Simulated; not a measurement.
# SiB2P2C (zincblende [110] superlattice): band gap by G0W0 on PBEsol

Aim: the quasiparticle gap of SiB2P2C (zincblende [110] superlattice), starting from PBEsol.

Calculated with an electronic-structure code; PBEsol, then G0W0 on it, plane waves, PAW.

**1. The structure**

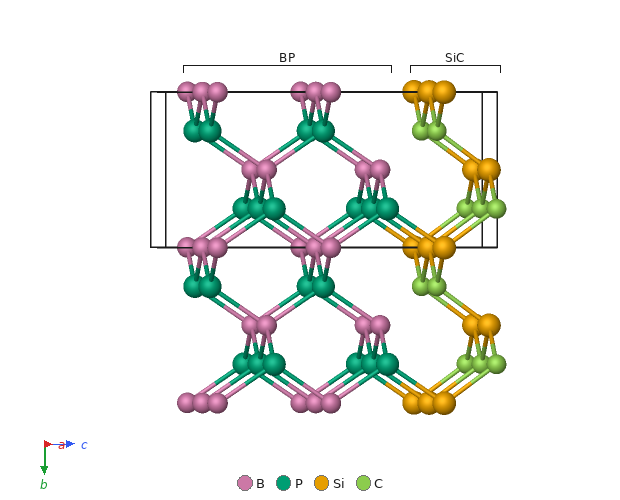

The cell as given, from the side, with the c axis across the page (boron pink, phosphorus teal, silicon orange, carbon green). 2×2×1 cells are drawn. Some periodic images of atoms are drawn too.

The cell holds 12 atoms: 4 B, 4 P, 2 Si and 2 C. Its edges and angles: a = 3.145 Å, b = 4.448 Å, c = 9.567 Å, α = 90.0°, β = 90.0°, γ = 90.0°. It derives from BP. Regions: BP, 8 atoms (4 B and 4 P); SiC, 4 atoms (2 Si and 2 C). The structure's axis is c.

Structure file:

```cif
data_structure
_symmetry_space_group_name_H-M 'P 1'
_symmetry_Int_Tables_number 1
_cell_length_a 3.1452
_cell_length_b 4.4480
_cell_length_c 9.5668
_cell_angle_alpha 90.000
_cell_angle_beta 90.000
_cell_angle_gamma 90.000
_cell_volume 133.84
loop_
_atom_site_label
_atom_site_type_symbol
_atom_site_fract_x
_atom_site_fract_y
_atom_site_fract_z
_atom_site_occupancy
B1 B 0.00000 0.00000 0.07890 1
P2 P 0.50000 0.25000 0.07890 1
B3 B 0.50000 0.50000 0.25000 1
P4 P 0.00000 0.75000 0.25000 1
B5 B 0.00000 0.00000 0.42110 1
P6 P 0.50000 0.25000 0.42110 1
B7 B 0.50000 0.50000 0.59220 1
P8 P 0.00000 0.75000 0.59220 1
Si9 Si 0.00000 0.00000 0.76330 1
C10 C 0.50000 0.25000 0.76330 1
Si11 Si 0.50000 0.50000 0.92110 1
C12 C 0.00000 0.75000 0.92110 1
```

The start is a generated structure, not a measured one.

The logs state that the PAW files were generated under PBE.

**2. Relaxing the structure**

The structure is relaxed first.

This step: DFT, PBEsol, plane waves, PAW; PAW set soft_1.

Input file input.yaml:

```yaml
crystal:
  lattice:
    - [3.1452109627, 0.0, 0.0]
    - [0.0, 4.448, 0.0]
    - [0.0, 0.0, 9.5667751247]
  atoms:
    - { symbol: B, position: [0.0, 0.0, 0.0788985676] }
    - { symbol: P, position: [0.5, 0.25, 0.0788985676] }
    - { symbol: B, position: [0.5, 0.5, 0.25] }
    - { symbol: P, position: [0.0, 0.75, 0.25] }
    - { symbol: B, position: [0.0, 0.0, 0.4211014324] }
    - { symbol: P, position: [0.5, 0.25, 0.4211014324] }
    - { symbol: B, position: [0.5, 0.5, 0.5922028649] }
    - { symbol: P, position: [0.0, 0.75, 0.5922028649] }
    - { symbol: Si, position: [0.0, 0.0, 0.7633042973] }
    - { symbol: C, position: [0.5, 0.25, 0.7633042973] }
    - { symbol: Si, position: [0.5, 0.5, 0.9211014324] }
    - { symbol: C, position: [0.0, 0.75, 0.9211014324] }
kpoints:
  mp_grid: { grid: [6, 6, 2] }
hamiltonian:
  xc: pbesol
  pseudopotentials: { kind: paw, paw: { folder: soft_1 }, xc_functional: pbe }
scf:
  occupations: { method: fermi_dirac, width: 0.02 }
relax:
  f_tol: 0.015
  max_steps: 100
  cell: {}
output:
  write_density: true
  write_potential: true
  elf: true
  volumetric_format: npy
```

Command:

```
dft run input.yaml --threads 4 --pin off --max-ram 17510MiB --backend cpu --events-out ev --progress --plain --runs-dir out
```

Numbers of over 12 decimals in the logs are rounded to 6 here.

Output:

```text
Engine: dft, aarch64-unknown-linux-gnu
Pseudopotentials: kind: paw
Pseudopotential: B, paw, valence charge 3, recommended cutoff 420 eV (normal), soft_1/B.paw
Pseudopotential: P, paw, valence charge 5, recommended cutoff 420 eV (normal), soft_1/P.paw
Pseudopotential: Si, paw, valence charge 4, recommended cutoff 420 eV (normal), soft_1/Si.paw
Pseudopotential: C, paw, valence charge 4, recommended cutoff 420 eV (normal), soft_1/C.paw
Functional definition: PBEsol
  exchange = pbesol_x
  correlation = pbesol_c
Crystal: 12 atoms, lattice volume = 133.838 Å³
Basis set: ecut = 420 eV, 2635 PW (Γ), exchange–correlation on 48×60×128 points (8 copies of the dense FFT grid, shifted against one another)
Bands: 36, of which v1, the nominal top of the filled ones, is band 24 counted from 1 (23 counted from 0)
Symmetry: 2 space group operations
Space group: Pm (ITA 6), of the structure as read, at distance tolerance 5.1e-5 Å
k-points: 32 of 72 (time reversal used)
Non-local potential: B, projectors of the file, l = 0: 2, l = 1: 2, l = 2: 1
Non-local potential: P, projectors of the file, l = 0: 2, l = 1: 2, l = 2: 1
Non-local potential: Si, projectors of the file, l = 0: 2, l = 1: 2, l = 2: 1
Non-local potential: C, projectors of the file, l = 0: 2, l = 1: 2, l = 2: 1
PAW form: soft (Blöchl's): semilocal exchange-correlation on the pseudo side does not see the compensation charge
PAW frozen core: B, regenerated for the run's functional, and the local potential with it (the file was generated under x = pbe(κ = 0.804, μ = 0.219515), c = pbe(β = 0.066725))
PAW frozen core: P, regenerated for the run's functional, and the local potential with it (the file was generated under x = pbe(κ = 0.804, μ = 0.219515), c = pbe(β = 0.066725))
PAW frozen core: Si, regenerated for the run's functional, and the local potential with it (the file was generated under x = pbe(κ = 0.804, μ = 0.219515), c = pbe(β = 0.066725))
PAW frozen core: C, regenerated for the run's functional, and the local potential with it (the file was generated under x = pbe(κ = 0.804, μ = 0.219515), c = pbe(β = 0.066725))
PAW one-centre angular grid: B, 110 points (default); XC on 64 Gauss nodes
PAW one-centre angular grid: P, 110 points (default); XC on 64 Gauss nodes
PAW one-centre angular grid: Si, 110 points (default); XC on 64 Gauss nodes
PAW one-centre angular grid: C, 110 points (default); XC on 64 Gauss nodes
Initial density: superposition of atomic densities (chi_scale 0.1, normalization cell, long waves kept (reshape's long-wave potential 0.30 eV rms))
Initial wavefunctions: pseudopotential atomic-orbital guess
Functional: x = pbesol(κ = 0.804, μ = 0.123457), c = pbesol(β = 0.046)
SCF iter   1: F=—  HF=-5312.273423 eV  |F-HF|=—  |Δ(HF+E_count)|=         —  Δρ=9.54e-2  dr2=1.30e1  ethr=3.10e-3  ⟨swp⟩=8.2  Hψ=6678  notcnv=0  defer=12
preconditioner: auto → Resta (q_TF=auto, 2.300 Å⁻¹)  ε∞=5.0  [insulator: Δε(μ)=1.878 eV  Ē_g=11.131 eV  σ=0.020 eV  W_gap=1.00  n_scr=22 (ndim 8)  ℏωp=22.2 eV  f_vac=0.000  D(μ)=0.00/eV (n_scr^D=0)  ε∞_Penn≈5.0]
SCF iter   2: F=—  HF=-5308.741436 eV  |F-HF|=—  |Δ(HF+E_count)|=    3.53e0  Δρ=4.36e-2  dr2=2.34e0  ethr=3.10e-3  ⟨swp⟩=3.0  Hψ=2574  notcnv=0  defer=180
SCF iter   3: F=—  HF=-5307.981231 eV  |F-HF|=—  |Δ(HF+E_count)|=   7.60e-1  Δρ=1.13e-2  dr2=1.98e-1  ethr=3.10e-3  ⟨swp⟩=2.9  Hψ=1861  notcnv=0  defer=180
SCF iter   4: F=—  HF=-5307.939460 eV  |F-HF|=—  |Δ(HF+E_count)|=   4.18e-2  Δρ=2.75e-3  dr2=1.11e-2  ethr=4.12e-4  ⟨swp⟩=3.4  Hψ=2163  notcnv=0  defer=177
SCF iter   5: F=—  HF=-5307.940704 eV  |F-HF|=—  |Δ(HF+E_count)|=   1.24e-3  Δρ=9.53e-4  dr2=9.28e-4  ethr=2.32e-5  ⟨swp⟩=3.2  Hψ=1857  notcnv=0  defer=177
SCF iter   6: F=—  HF=-5307.941253 eV  |F-HF|=—  |Δ(HF+E_count)|=   5.49e-4  Δρ=1.73e-4  dr2=4.93e-5  ethr=1.93e-6  ⟨swp⟩=2.5  Hψ=1687  notcnv=0  defer=177
SCF iter   7: F=—  HF=-5307.941200 eV  |F-HF|=—  |Δ(HF+E_count)|=   5.32e-5  Δρ=5.39e-5  dr2=4.15e-6  ethr=1.03e-7  ⟨swp⟩=2.0  Hψ=1659  notcnv=0  defer=177
SCF iter   8: F=—  HF=-5307.941200 eV  |F-HF|=—  |Δ(HF+E_count)|=   2.61e-8  Δρ=1.26e-5  dr2=2.37e-7  ethr=8.64e-9  ⟨swp⟩=2.0  Hψ=1630  notcnv=0  defer=177
SCF iter   9: F=-5307.941200 eV  HF=-5307.941200 eV  |F-HF|=5.48e-9  |Δ(HF+E_count)|=   3.67e-8  Δρ=2.52e-6  dr2=8.20e-9  ethr=2.08e-10  ⟨swp⟩=10.1  Hψ=7103  notcnv=0
SCF 1 converged in 9 iterations: F = -5307.941200 eV  dr2 = 8.20e-9
  greatest PAW one-centre occupation: 0.781 electrons in one spin orbital (limit 2), on the P atom at site 1 (counted from 0), in its partial waves of l = 0
relax step   1: F+E_penalty+E_count = -5307.94119976 eV  Δ(F+E_penalty+E_count) = +0.000e0 eV  max|allowed force component| = 8.035e0 eV/Å  Δτ_max = 0.0000 Å  P = +8.359 GPa  Ω = 133.838 Å³  (9 SCF iters, dr2 threshold 1.00e-7 eV, accepted)
[...]
relax step   2: F+E_penalty+E_count = -5310.60766760 eV  Δ(F+E_penalty+E_count) = -2.666e0 eV  max|allowed force component| = 1.411e0 eV/Å  Δτ_max = 0.1955 Å  P = +0.227 GPa  Ω = 135.225 Å³  energy of the carried Pulay correction = -8.112e-4 eV  (6 SCF iters, dr2 threshold 1.20e-6 eV, accepted)
[...]
relax step   3: F+E_penalty+E_count = -5310.83735918 eV  Δ(F+E_penalty+E_count) = -2.297e-1 eV  max|allowed force component| = 2.871e-1 eV/Å  Δτ_max = 0.0678 Å  P = -0.971 GPa  Ω = 135.826 Å³  energy of the carried Pulay correction = -1.161e-3 eV  (6 SCF iters, dr2 threshold 1.20e-6 eV, accepted)
[...]
relax step   4: F+E_penalty+E_count = -5310.86397174 eV  Δ(F+E_penalty+E_count) = -2.661e-2 eV  max|allowed force component| = 8.189e-2 eV/Å  Δτ_max = 0.0235 Å  P = -0.004 GPa  Ω = 135.132 Å³  energy of the carried Pulay correction = -7.572e-4 eV  (5 SCF iters, dr2 threshold 1.20e-6 eV, accepted)
[...]
relax step   5: F+E_penalty+E_count = -5310.86504995 eV  Δ(F+E_penalty+E_count) = -1.078e-3 eV  max|allowed force component| = 1.052e-2 eV/Å  Δτ_max = 0.0035 Å  P = -0.038 GPa  Ω = 135.138 Å³  energy of the carried Pulay correction = -7.609e-4 eV  (4 SCF iters, dr2 threshold 4.19e-7 eV, accepted)
[...]
relax step   6: F+E_penalty+E_count = -5310.86510403 eV  Δ(F+E_penalty+E_count) = -5.409e-5 eV  max|allowed force component| = 1.564e-3 eV/Å  Δτ_max = 0.0009 Å  P = -0.003 GPa  Ω = 135.109 Å³  energy of the carried Pulay correction = -7.439e-4 eV  (4 SCF iters, dr2 threshold 9.46e-9 eV, accepted)
[...]
relax step   7: F+E_penalty+E_count = -5310.86590393 eV  Δ(F+E_penalty+E_count) = -7.999e-4 eV  max|allowed force component| = 1.521e-3 eV/Å  Δτ_max = 0.0000 Å  P = +0.012 GPa  Ω = 135.109 Å³  stress off target by 1.82e-2 GPa  SCF on the basis re-selected at this cell (its energy is not comparable with the rows above)  (5 SCF iters)
basis re-selected at this cell: Δ(F+E_penalty+E_count) = -7.999e-4 eV, ΔP = +0.015 GPa vs the last step (what re-selecting the basis moved, of the pressure what is left beyond the Pulay correction that the steps carried, after the strain that the cell walked since its last selection, with what the two solves' SCF thresholds leave and, on support functions, any second-order correction that the steps lacked; it is no m [...]
SCF converged after 5 iterations
Free energy (F): -5310.865904 eV
Harris-Foulkes:  -5310.865904 eV  (|F-HF|=1.09e-11)
Internal energy: -5310.865904 eV  (E = F + TS)
E sigma→0 (E₀):  -5310.865904 eV
Fermi energy:    10.064394 eV
--- Per-component energies (eV) ---
  E_band       = 142.161445
  E_kinetic    = 745.576891
  E_local      = -446.792504  (includes V_loc(G=0)·N_el)
  E_nonlocal   = 251.713586
  E_hartree    = 135.844752
  E_xc         = -632.802922
  E_vxc        = -620.586924  (∫ρ·V_xc dr)
  E_paw        = -3660.327351  (= ΣΔE_a)
  E_vpaw       = -59.439183  (= ΣTr[D̂ρ^β])
  E_aug_tail   = 0.000130  (compensation charges beyond the density's cutoff)
  E_ewald      = -1704.427036
  E_core_change = 0.348551  (= ΣΔE_core)
  E_smearing   = -0.000000  (= −TS)
  E_closure    = 0.000000  (closes the sum)
  Σ components = -5310.865904   (vs F -5310.865904, Δ=0.00e0)
--- Forces (eV/Å), atoms counted from 1 ---
  atom   1  B      0.00000000    -0.00007969     0.00004236
  atom   2  P      0.00000000     0.00038068    -0.00004734
  atom   3  B      0.00000000    -0.00009320    -0.00001821
  atom   4  P      0.00000000    -0.00060679    -0.00088679
  atom   5  B      0.00000000    -0.00011233     0.00003163
  atom   6  P      0.00000000    -0.00059878     0.00091349
  atom   7  B      0.00000000    -0.00003099    -0.00004249
  atom   8  P      0.00000000     0.00034516     0.00002782
  atom   9  Si     0.00000000     0.00152126    -0.00032385
  atom  10  C      0.00000000    -0.00113006     0.00008837
  atom  11  Si     0.00000000     0.00152126     0.00034035
  atom  12  C      0.00000000    -0.00111916    -0.00012571
  max |Σ_I F_I| component: 2.64e-6 eV/Å
--- Stress (GPa, compression-positive) ---
        0.015430       0.000000      -0.000000
        0.000000       0.018176       0.000214
       -0.000000       0.000214       0.003772
  P = ⅓ Tr σ = 0.0125 GPa (0.125 kbar)
--- Band table (eV; the first three rows and the last of 32) ---
  k-point 0: bands = [... 20 lower, 9.0086, 9.3303, 9.5577, 9.6711, 10.5362, 11.2242, 12.2578, 12.4188, ... 8 higher]
  k-point 1: bands = [... 20 lower, 8.3806, 8.8838, 9.2042, 9.6464, 11.0382, 11.4060, 12.9834, 13.0689, ... 8 higher]
  k-point 2: bands = [... 20 lower, 8.8615, 8.9481, 8.9730, 9.1835, 10.6569, 11.5401, 12.4116, 12.6398, ... 8 higher]
  k-point 31: bands = [... 20 lower, 7.1860, 7.1860, 7.3765, 7.3765, 13.2293, 13.2293, 13.7275, 13.7276, ... 8 higher]
--- Relaxed structure (6 steps of the walk, 6 accepted, 1 SCFs on fresh bases) ---
  F+E_penalty+E_count = -5310.86590393 eV   max|allowed force component| = 1.521e-3 eV/Å   (the final SCF, on the basis selected at the relaxed cell)
  cell:  # Å, volume = 135.1088 Å³
    - [3.162641, 3.041660682576748e-18, 2.7988789514421735e-19]
    - [4.3015577894613344e-18, 4.486747, -2.1680677459849107e-6]
    - [8.513338484206825e-19, -4.663088260106304e-6, 9.521432]
  atoms:
    - { symbol: B, position: [-6.0373835999562744e-18, -0.027599, 0.073852] }
    - { symbol: P, position: [0.5, 0.229031, 0.091715] }
    - { symbol: B, position: [0.5, 0.480802, 0.258087] }
    - { symbol: P, position: [-3.049555194207382e-18, 0.732299, 0.249199] }
    - { symbol: B, position: [-4.247497629772704e-18, -0.019198, 0.417449] }
    - { symbol: P, position: [0.5, 0.232299, 0.426337] }
    - { symbol: B, position: [0.5, 0.472400, 0.601684] }
    - { symbol: P, position: [-6.1227439244928055e-18, 0.729031, 0.583821] }
    - { symbol: Si, position: [9.090330151718006e-18, 0.049303, 0.767300] }
    - { symbol: C, position: [0.5, 0.286163, 0.752063] }
    - { symbol: Si, position: [0.5, 0.549304, 0.908237] }
    - { symbol: C, position: [6.478989022641249e-18, 0.786163, 0.923474] }
```

It took 26 s on 4 threads of Arm Neoverse V1, shared host; peak memory 0.48 GiB; 99 s of CPU time.

The steps of the relaxation:

```csv
step,energy less that of the first step (eV),largest force component (eV/Å),pressure (GPa),volume (Å³)
1,0.0000,8.0355,8.36,133.84
2,-2.6665,1.4108,0.23,135.22
3,-2.8962,0.2871,-0.97,135.83
4,-2.9228,0.0819,0.00,135.13
5,-2.9239,0.0105,-0.04,135.14
6,-2.9239,0.0016,0.00,135.11
7*,-2.9247,0.0015,0.01,135.11
```

Relaxation steps marked * repeat the geometry before them on a plane-wave basis chosen anew for their cell, so energy and pressure can jump there.

The run keeps the 2 symmetry operations that it works with, so distortions that break them were not tested.

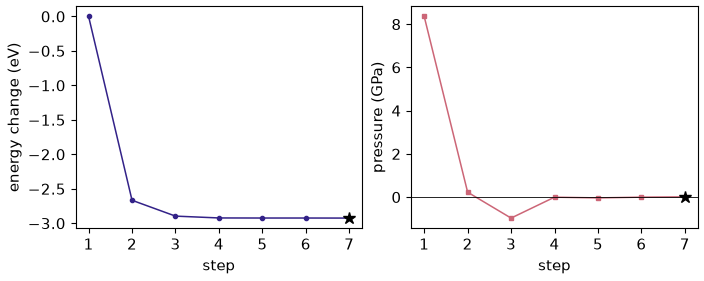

Energy and pressure along the relaxation. Stars mark steps on a basis chosen anew.

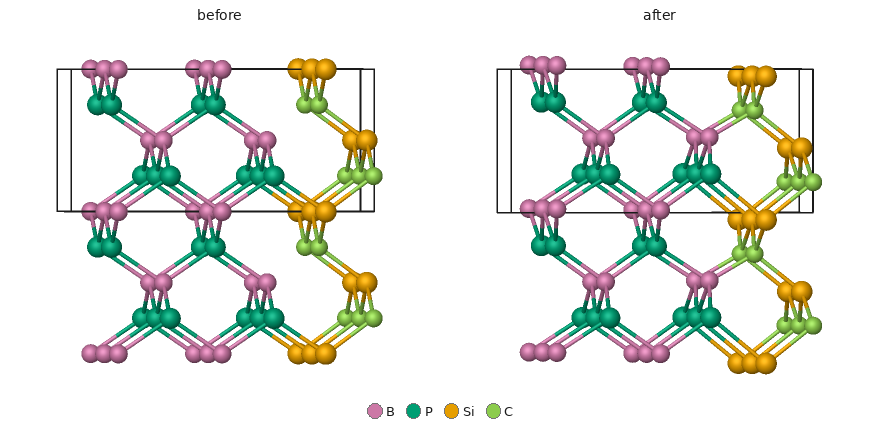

The structure before and after the relaxation, drawn at the same scale.

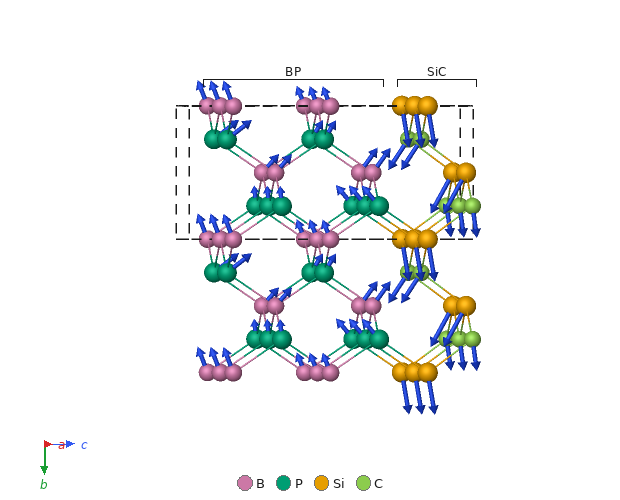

Displacements in the relaxation, exaggerated, measured against the changing cell; the longest in the cell stands for 0.25 Å. 2×2×1 cells are drawn. Some periodic images of atoms are drawn too.

```csv
cell as run,before,after,change
a (Å),3.145,3.163,+0.6 %
b (Å),4.448,4.487,+0.9 %
c (Å),9.567,9.521,-0.5 %
volume (Å³/atom),11.15,11.26,+0.9 %
```

The atoms that moved most (Å, as changes of fractional coordinates times the final cell):

```csv
atom,dx,dy,dz,length
Si11,0.000,0.221,-0.122,0.253
Si9,0.000,0.221,0.038,0.224
C10,0.000,0.162,-0.107,0.194
C12,0.000,0.162,0.023,0.164
P2,0.000,-0.094,0.122,0.154
B7,0.000,-0.124,0.090,0.153
B1,0.000,-0.124,-0.048,0.133
P8,0.000,-0.094,-0.080,0.123
```

(Part 1 of 2 ends here.)

[Paths, hosts, dates, memory and timing lines, banners, echoed tables and standing remarks are left out of the program output.]

[Logs are printed without paths, hosts, clocks, repeated set-up lines and the standing remarks that a program may print on its own settings, such as how far it seeks lower states.]

[Runs of the session that timed out or met a known fault of the program may be left out.]

[Cells called generated may have been cut or substituted from an entry of the Crystallography Open Database or the Materials Project.]

[Hosts, paths, dates, database ids (printed as entryN), source tags and the programs' standing remarks are cut or masked in the printed files.]

[Where an RPA ε∞ is given, it is that of the G0W0 mesh and is not shown converged in it. Names of k-points follow the symmetry that the program found, which can be lower than the space group named. Band edges on a path are those of the sampled points; other points can move an edge, and change direct to indirect where valleys lie close.]

[Hybrid gaps are those of their k-mesh and are not shown converged in it.]
